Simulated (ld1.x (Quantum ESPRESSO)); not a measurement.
# Ba: an input that ld1.x accepts and what odd changes do to it

A potential is built and tested first. Its input is then changed in one place at a time, on purpose and often against sense, to learn how the program reacts.

Method: ld1.x (Quantum ESPRESSO) 7.5, PBE, scalar-relativistic.

13 further runs of the same task are left out: 8 that didn't finish, 5 set aside as unsound or not needed.

### 1 The design

Typed settings, in words:

```
element                 : barium (Ba, Z = 56)
type                    : PAW
frozen core             : [Kr] 4d10
valence charge          : 10
reference configuration : 5s2 5p6 5d0 6s2 6p0
partial waves           : 5s (bound): rcut 2.40, rcutus 2.70 bohr; 6s (bound): rcut 2.40, rcutus 2.70 bohr; 5p (bound): rcut 2.50, rcutus 2.80 bohr; 6p (bound, empty): rcut 2.50, rcutus 2.80 bohr; 5d (bound, empty): rcut 2.85, rcutus 3.60 bohr; 5d channel at 1.15 Ry: rcut 2.85, rcutus 3.60 bohr
local potential         : all-electron potential smoothed inside 2.90 bohr (lloc = -1)
core correction         : Bessel-smoothed model core inside 1.95 bohr
augmentation charge     : PSQ, inside the norm-conserving radii
```

An earlier all-electron run gives the scale for the radii.

All-electron outer shells of the reference configuration (PBE, scalar-relativistic, ld1.x):

```
shell  level (eV)  outermost node (bohr)  outermost maximum (bohr)
   4p     -181.00                   0.35                      0.65
   4d      -89.68                   0.32                      0.70
   5s      -33.67                   0.80                      1.47
   5p      -18.74                   0.86                      1.67
   6s       -3.23                   1.97                      4.16
   5d       -2.02                   1.00                      2.49
   6p       -1.24                   2.36                      5.40
```

### 2 The unchanged input

Ba.in

```
 &input
   title='Ba', zed=56., rel=1, dft='PBE', iswitch=3,
   config='[Xe] 5d0 6s2 6p0',
   nld=3, rlderiv=3.90, eminld=-4.0, emaxld=5.0, deld=0.02
 /
 &inputp
   pseudotype=3, lpaw=.true., tm=.true., lloc=-1, rcloc=2.90,
   nlcc=.true., new_core_ps=.true., rcore=1.95,
   which_augfun='PSQ', rmatch_augfun_nc=.true.,
   file_pseudopw='Ba.UPF', file_wfcaegen='ae.wfc', file_wfcncgen='nc.wfc', file_beta='beta', file_chi='chi', file_wfcusgen='us.wfc'
 /
6
5S  1  0   2.00   0.00  2.40  2.70  0.0
6S  2  0   2.00   0.00  2.40  2.70  0.0
5P  2  1   6.00   0.00  2.50  2.80  0.0
6P  3  1   0.00   0.00  2.50  2.80  0.0
5D  3  2   0.00   0.00  2.85  3.60  0.0
5D  3  2   0.00   1.15  2.85  3.60  0.0
 &test
   configts(1)='5s2 5p6 5d0 6s2 6p0'
 /
```

The run is started by

```console
$ ld1.x < Ba.in > Ba.out
```

Output in Ba.out (without the banner and most projector matrices):

```text
     Program LD1 v.7.5
     --------------------------- All-electron run ----------------------------

     Ba
     scalar relativistic calculation

     atomic number is 56.00
     dft =PBE   lsd =0 sic =0 latt =0  beta=0.20 tr2=1.0E-14
     Exchange-correlation= PBE
                           (   1   4   3   4   0   0   0)
     mesh =1251 r(mesh) =  99.44933 a.u. xmin = -7.00 dx = 0.01250
     1 Ry =  13.60569312 eV, c = 137.03599908

     n l     nl                  e(Ry)          e(Ha)          e(eV)
     1 0     1S 1( 2.00)     -2738.5853     -1369.2927    -37260.3516
     2 0     2S 1( 2.00)      -432.8599      -216.4299     -5889.3583
     2 1     2P 1( 6.00)      -388.1370      -194.0685     -5280.8732
     3 0     3S 1( 2.00)       -91.3707       -45.6853     -1243.1616
     3 1     3P 1( 6.00)       -77.0351       -38.5175     -1048.1154
     4 0     4S 1( 2.00)       -17.9264        -8.9632      -243.9009
     4 1     4P 1( 6.00)       -13.3031        -6.6515      -180.9974
     3 2     3D 1(10.00)       -56.2210       -28.1105      -764.9254
     5 0     5S 1( 2.00)        -2.4750        -1.2375       -33.6742
     5 1     5P 1( 6.00)        -1.3771        -0.6885       -18.7362
     4 2     4D 1(10.00)        -6.5915        -3.2957       -89.6816
     5 2     5D 1( 0.00)        -0.1483        -0.0742        -2.0184
     6 0     6S 1( 2.00)        -0.2374        -0.1187        -3.2298
     6 1     6P 1( 0.00)        -0.0914        -0.0457        -1.2431

     final scf error:  4.6E-15 reached in  24 iterations

     Etot =  -16271.136493 Ry,   -8135.568246 Ha, -221380.089882 eV

     Ekin =   17177.543448 Ry,    8588.771724 Ha,  233712.384758 eV
     Encl =  -39371.507813 Ry,  -19685.753907 Ha, -535676.653095 eV
     Eh   =    6317.763271 Ry,    3158.881635 Ha,   85957.548284 eV
     Exc  =    -394.935398 Ry,    -197.467699 Ha,   -5373.369828 eV

     normalization and overlap integrals

     s(1S/1S) =  1.000000  <r> =   0.0256  <r2> =    0.0009  r(max) =   0.0164
     s(2S/2S) =  1.000000  <r> =   0.1097  <r2> =    0.0142  r(max) =   0.0930
     s(2P/2P) =  1.000000  <r> =   0.0962  <r2> =    0.0113  r(max) =   0.0742
     s(3S/3S) =  1.000000  <r> =   0.2919  <r2> =    0.0974  r(max) =   0.2657
     s(3P/3P) =  1.000000  <r> =   0.2899  <r2> =    0.0975  r(max) =   0.2591
     s(4S/4S) =  1.000000  <r> =   0.6739  <r2> =    0.5124  r(max) =   0.6217
     s(4P/4P) =  1.000000  <r> =   0.7155  <r2> =    0.5822  r(max) =   0.6535
     s(3D/3D) =  1.000000  <r> =   0.2666  <r2> =    0.0839  r(max) =   0.2148
     s(5S/5S) =  1.000000  <r> =   1.6386  <r2> =    3.0189  r(max) =   1.4728
     s(5P/5P) =  1.000000  <r> =   1.9202  <r2> =    4.1873  r(max) =   1.6689
     s(4D/4D) =  1.000000  <r> =   0.8004  <r2> =    0.7442  r(max) =   0.6957
     s(5D/5D) =  1.000000  <r> =   3.5600  <r2> =   15.5520  r(max) =   2.4897
     s(6S/6S) =  1.000000  <r> =   4.7902  <r2> =   25.9466  r(max) =   4.1564
     s(6P/6P) =  1.000000  <r> =   6.4470  <r2> =   47.4223  r(max) =   5.4040

     ------------------------ End of All-electron run ------------------------

     --------------------- Generating PAW atomic setup --------------------

      Generating local potential from pseudized AE potential:
      Matching radius rcloc =   2.9000

      Local pseudo, rcloc= 2.929 Estimated cut-off energy=     2.91 Ry

      Computing core charge for nlcc:

       r > 1.96 : true rho core
      Core charge pseudized with two Bessel functions
      Integrated core pseudo-charge :   2.38
      Wfc-us  5S rcutus= 2.717  Estimated cut-off energy=     7.55 Ry
      Wfc-us  6S rcutus= 2.717  Estimated cut-off energy=    15.27 Ry
      Wfc-us  5P rcutus= 2.786  Estimated cut-off energy=    10.85 Ry
      Wfc-us  6P rcutus= 2.786  Estimated cut-off energy=    19.42 Ry
      Wfc-us  5D rcutus= 3.577  Estimated cut-off energy=     8.91 Ry
      Wfc-us  5D rcutus= 3.577  Estimated cut-off energy=    16.74 Ry

     Required augmentation: PSQ   radius:    3.600000

     Q pseudized with Bessel functions
     Expected ecutrho=      68.5920 due to l1=  1   l2=  2

     Estimated PAW energy = -436.043354 Ryd

     The PAW screened D coefficients
     1.98718     1.29739     0.00000     0.00000     0.00000     0.00000
     1.29739     0.58177     0.00000     0.00000     0.00000     0.00000
     0.00000     0.00000    -0.04548     0.12027     0.00000     0.00000
     0.00000     0.00000     0.12027     0.01919     0.00000     0.00000
     0.00000     0.00000     0.00000     0.00000    -0.04397     0.08251
     0.00000     0.00000     0.00000     0.00000     0.08251    -0.44469

     The PAW descreened D coefficients (US)
    -0.18254    -0.35034     0.00000     0.00000     0.00000     0.00000
    -0.35034    -0.39680     0.00000     0.00000     0.00000     0.00000
     0.00000     0.00000    -0.02565    -0.18892     0.00000     0.00000
     0.00000     0.00000    -0.18892    -0.23173     0.00000     0.00000
     0.00000     0.00000     0.00000     0.00000     0.13345     0.10562
     0.00000     0.00000     0.00000     0.00000     0.10562     1.40108

     ------------------- End of pseudopotential generation -------------------

     [... the all-electron block is printed once more ...]


     Computing logarithmic derivative in   3.88032
     Computing logarithmic derivative in   3.88032
     Computing the partial wave expansion
     R is outside the sphere for l=    0 j= 0.00
     R is outside the sphere for l=    0 j= 0.00
     R is outside the sphere for l=    1 j= 0.00
     R is outside the sphere for l=    1 j= 0.00
     R is outside the sphere for l=    2 j= 0.00
     R is outside the sphere for l=    2 j= 0.00

     ---------------------- Testing the pseudopotential ----------------------

     Ba
     scalar relativistic calculation

     atomic number is 56.00   valence charge is 10.00
     dft = SLA  PW   PBX  PBC   lsd =0 sic =0 latt =0  beta=0.20 tr2=1.0E-14
     mesh =1251 r(mesh) =  99.44933 xmin = -7.00 dx = 0.01250

     n l     nl             e AE (Ry)        e PS (Ry)    De AE-PS (Ry)
     1 0     5S   1( 2.00)       -2.47501       -2.47498       -0.00002
     2 1     5P   1( 6.00)       -1.37708       -1.37707       -0.00002
     3 2     5D   1( 0.00)       -0.14835       -0.14834       -0.00001
     2 0     6S   1( 2.00)       -0.23738       -0.23738       -0.00000
     3 1     6P   1( 0.00)       -0.09137       -0.09137       -0.00000

     eps = 3.8E-16  iter =  6

     Etot =  -16271.136493 Ry,   -8135.568246 Ha, -221380.089882 eV
     Etotps =  -436.043352 Ry,    -218.021676 Ha,   -5932.672035 eV

     Ekin =      89.439208 Ry,      44.719604 Ha,    1216.882423 eV
     Encl =    -170.040669 Ry,     -85.020334 Ha,   -2313.521154 eV
     Ehrt =      39.493560 Ry,      19.746780 Ha,     537.337255 eV
     Ecxc =    -394.935452 Ry,    -197.467726 Ha,   -5373.370559 eV
     (Ecc =      -2.274002 Ry,      -1.137001 Ha,     -30.939369 eV)

     ---------------------- End of pseudopotential test ----------------------
```

Run time: 1.7 s. Hardware: 1 thread, shared host. This counts the later configuration tests of the new file too.

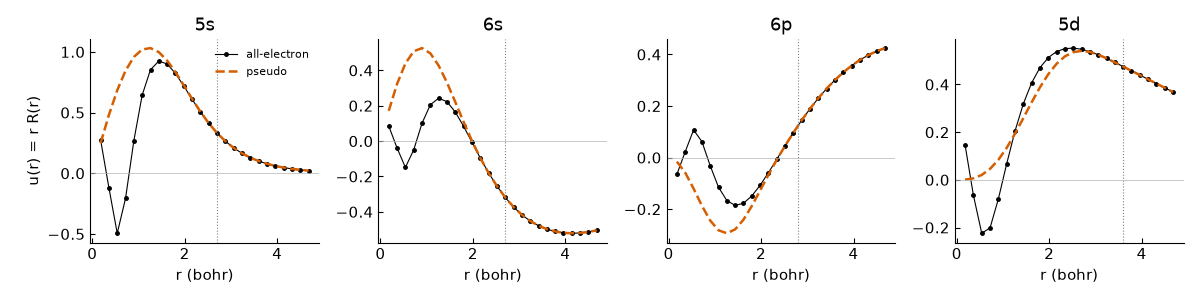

All-electron and pseudo partial waves (5s, 6s, 6p, 5d), with the matching radii dotted. The curves join 26 sampled radii, too few to resolve the innermost nodes.

### 3 Transferability test

Ba.test.in

```
 &input
   title='Ba', zed=56., rel=1, dft='PBE', iswitch=2,
   config='[Xe] 5d0 6s2 6p0'
 /
 &test
   file_pseudo='Ba.UPF', nconf=8,
   configts(1)='5s2 5p6 5d0 6s2 6p0',
   configts(2)='5s2 5p6 5d0 6s1 6p0',
   configts(3)='5s2 5p6 5d0 6s0 6p0',
   configts(4)='5s2 5p6 5d0 6s1.5 6p0',
   configts(5)='5s2 5p6 5d0 6s0 6p1',
   configts(6)='5s2 5p6 5d0 6s1 6p1',
   configts(7)='5s1 5p6 5d0 6s2 6p0',
   configts(8)='5s2 5p6 5d0.5 6s1.5 6p0'
 /
```

The run is started by

```console
$ ld1.x < Ba.test.in > Ba.test.out
```

Ba.test.out, the pseudopotential blocks, cut to the lines that bear on the results:

```text
     ---------------------- Testing the pseudopotential ----------------------

     Ba
     scalar relativistic calculation

     atomic number is 56.00   valence charge is 10.00
     dft =SLA  PW   PBX  PBC   lsd =0 sic =0 latt =0  beta=0.20 tr2=1.0E-14
     mesh =1251 r(mesh) =  99.44933 xmin = -7.00 dx = 0.01250

     n l     nl             e AE (Ry)        e PS (Ry)    De AE-PS (Ry)
     1 0     5S   1( 2.00)       -2.47501       -2.47498       -0.00002
     2 1     5P   1( 6.00)       -1.37708       -1.37707       -0.00002
     3 2     5D   1( 0.00)       -0.14835       -0.14834       -0.00001
     2 0     6S   1( 2.00)       -0.23738       -0.23738       -0.00000
     3 1     6P   1( 0.00)       -0.09137       -0.09137       -0.00000

     eps = 3.8E-16  iter =  6

     Etot =  -16271.136493 Ry,   -8135.568246 Ha, -221380.089881 eV
     Etotps =  -436.043352 Ry,    -218.021676 Ha,   -5932.672035 eV

     Ekin =      89.439208 Ry,      44.719604 Ha,    1216.882423 eV
     Encl =    -170.040669 Ry,     -85.020334 Ha,   -2313.521154 eV
     Ehrt =      39.493560 Ry,      19.746780 Ha,     537.337255 eV
     Ecxc =    -394.935452 Ry,    -197.467726 Ha,   -5373.370559 eV
     (Ecc =      -2.274002 Ry,      -1.137001 Ha,     -30.939369 eV)

     ---------------------- End of pseudopotential test ----------------------

     ---------------------- Testing the pseudopotential ----------------------

     Ba
     [...]
     n l     nl             e AE (Ry)        e PS (Ry)    De AE-PS (Ry)
     1 0     5S   1( 2.00)       -2.89147       -2.89141       -0.00006
     2 1     5P   1( 6.00)       -1.79045       -1.79031       -0.00014
     3 2     5D   1( 0.00)       -0.51980       -0.51923       -0.00058
     2 0     6S   1( 1.00)       -0.55743       -0.55746        0.00003
     3 1     6P   1( 0.00)       -0.36654       -0.36368       -0.00286

     eps = 6.7E-15  iter = 13

     Etot =  -16270.742401 Ry,   -8135.371201 Ha, -221374.727994 eV
     Etotps =  -435.649208 Ry,    -217.824604 Ha,   -5927.309434 eV
     dEtot_ae =       0.394091 Ry
     dEtot_ps =       0.394144 Ry,   Delta E=      -0.000052 Ry

     [...]
     ---------------------- End of pseudopotential test ----------------------
```

6 tests gave no usable energy difference (5s2 5p6 5d0 6s0 6p0; 5s2 5p6 5d0 6s1.5 6p0; 5s2 5p6 5d0 6s0 6p1; 5s2 5p6 5d0 6s1 6p1; others); the test run stopped with "negative rho".

The tests as a table, with energies relative to 5s2 5p6 5d0 6s2 6p0.

| valence configuration | charge | ΔE all-electron (eV) | error AE − PS (meV) |
| --- | --- | --- | --- |
| 5s2 5p6 5d0 6s1 6p0 | +1 | 5.362 | -0.7 |

### 4 Logarithmic derivatives

Taken from the files of the generation run. The phase is arctan(r·u′/u) with u = r·R, unwrapped, with energies in Ry. A pole is an energy at which the radial function vanishes at the test radius. The pseudo phase is shifted by a multiple of π to meet the all-electron one at the reference energy. Levels narrower than the energy grid can be missing from the poles. Left out: p, d, where the overlap operator is not positive , so their phases aren't trusted. The last column is the largest difference on the grid between −1 and +1 Ry.

| channel | radius (bohr) | reference (Ry) | poles AE | poles PS | window around the reference with phases within 0.05 rad (Ry) | largest difference near zero (rad) |
| --- | --- | --- | --- | --- | --- | --- |
| s | 3.88 | -0.24 | -2.46, 1.10 | -2.46, 1.10 | below 2.7 | 0.001 |

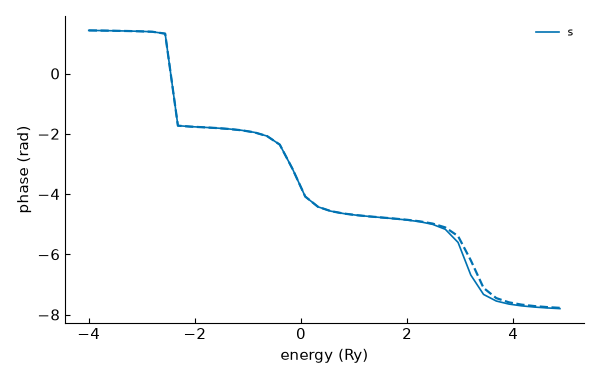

All-electron (solid) and pseudo (dashed) phases against energy.

### 5 Cutoff and ghost test in a Bessel basis

This step uses the generator's waves and projectors in a separate script. Basis: spherical Bessel functions vanishing at 20 bohr, q² up to the cutoff; potential fixed at the reference.

No cutoffs are read. The overlap operator is not positive in p, d (lowest eigenvalue -77.985), so the test is not defined there. The ghost test is not conclusive.

### 6 Odd change: pseudo principal number of 5P raised by one

Ba.in: that of step 2 with these lines changed.

```diff
@@ -14,3 +14,3 @@
 6S  2  0   2.00   0.00  2.40  2.70  0.0
-5P  2  1   6.00   0.00  2.50  2.80  0.0
+5P  3  1   6.00   0.00  2.50  2.80  0.0
 6P  3  1   0.00   0.00  2.50  2.80  0.0
```

The run is started by

```console
$ ld1.x < Ba.in > Ba.out
```

The output, Ba.out (without the banner and most projector matrices):

```text
[... the first 65 lines are left out ...]

     atomic number is 56.00   valence charge is 10.00
     dft = SLA  PW   PBX  PBC   lsd =0 sic =0 latt =0  beta=0.20 tr2=1.0E-14
     mesh =1251 r(mesh) =  99.44933 xmin = -7.00 dx = 0.01250

     n l     nl             e AE (Ry)        e PS (Ry)    De AE-PS (Ry)
     1 0     5S   1( 2.00)       -2.47501       -2.47498       -0.00002
     2 1     5P   1( 6.00)       -1.37708       -1.37707       -0.00002
     3 2     5D   1( 0.00)       -0.14835       -0.14834       -0.00001
     2 0     6S   1( 2.00)       -0.23738       -0.23738       -0.00000
     3 1     6P   1( 0.00)       -0.09137       -0.09137       -0.00000

     eps = 3.8E-16  iter =  6

     Etot =  -16271.136493 Ry,   -8135.568246 Ha, -221380.089882 eV
     Etotps =  -436.043352 Ry,    -218.021676 Ha,   -5932.672035 eV

     Ekin =      89.439208 Ry,      44.719604 Ha,    1216.882423 eV
     Encl =    -170.040669 Ry,     -85.020334 Ha,   -2313.521154 eV
     Ehrt =      39.493560 Ry,      19.746780 Ha,     537.337255 eV
     Ecxc =    -394.935452 Ry,    -197.467726 Ha,   -5373.370559 eV
     (Ecc =      -2.274002 Ry,      -1.137001 Ha,     -30.939369 eV)

     ---------------------- End of pseudopotential test ----------------------
```

Wall time 1 s (1 thread, shared host).

The program runs through. The occupied levels of its test differ from the all-electron ones by at most 0.00002 Ry, against 0.00002 Ry before the change. The energy of the pseudo-atom is unchanged too, so the change had no effect.

### 7 Odd change: spin polarisation asked for in a generation

Ba.in: that of step 2 with these lines changed.

```diff
@@ -1,3 +1,3 @@
  &input
-   title='Ba', zed=56., rel=1, dft='PBE', iswitch=3,
+   title='Ba', zed=56., rel=1, dft='PBE', iswitch=3, lsd=1,
    config='[Xe] 5d0 6s2 6p0',
```

The run is started by

```console
$ ld1.x < Ba.in > Ba.out
```

The output, Ba.out (without the banner and most projector matrices):

```text
[... the first 75 lines are left out ...]
     3 1     6P   1( 0.00)       -0.09137       -0.09137       -0.00000

     eps = 3.8E-16  iter =  6

     Etot =  -16271.136493 Ry,   -8135.568246 Ha, -221380.089882 eV
     Etotps =  -436.043352 Ry,    -218.021676 Ha,   -5932.672035 eV

     Ekin =      89.439208 Ry,      44.719604 Ha,    1216.882423 eV
     Encl =    -170.040669 Ry,     -85.020334 Ha,   -2313.521154 eV
     Ehrt =      39.493560 Ry,      19.746780 Ha,     537.337255 eV
     Ecxc =    -394.935452 Ry,    -197.467726 Ha,   -5373.370559 eV
     (Ecc =      -2.274002 Ry,      -1.137001 Ha,     -30.939369 eV)

     ---------------------- End of pseudopotential test ----------------------
```

Wall time 1 s (1 thread, shared host).

The program runs through. The occupied levels of its test differ from the all-electron ones by at most 0.00002 Ry, against 0.00002 Ry before the change. The energy of the pseudo-atom is unchanged too, so the change had no effect.

### 8 Results

The unchanged input:

| quantity | value |
| --- | --- |
| cutoffs | not determined |
| bound ghosts | not determined |
| largest test error (AE − PS) | -0.7 meV, for 5s2 5p6 5d0 6s1 6p0 (6 tests unsolved) |
| largest phase difference near zero energy, channels read | 0.001 rad |
| lowest eigenvalue of the overlap (Bessel basis) | -77.985 (p) |
| density cutoff estimated by the generator | 69 Ry |

| odd change | end |
| --- | --- |
| pseudo principal number of 5P raised by one | ran through |
| spin polarisation asked for in a generation | ran through |

The unchanged input by itself. The overlap operator is not positive definite in p, d, so a plane-wave run would break down once the basis is large enough. The worst unpolarised test, 5s2 5p6 5d0 6s1 6p0, is off by 0.7 meV on 5.4 eV; by total energies transferability rates as very good where solved. The test run broke off, so later configurations gave nothing; the verdict rests on few tests. No cutoffs are read.

2 of the 2 changed inputs ran to the end; their files were not put through the further tests.
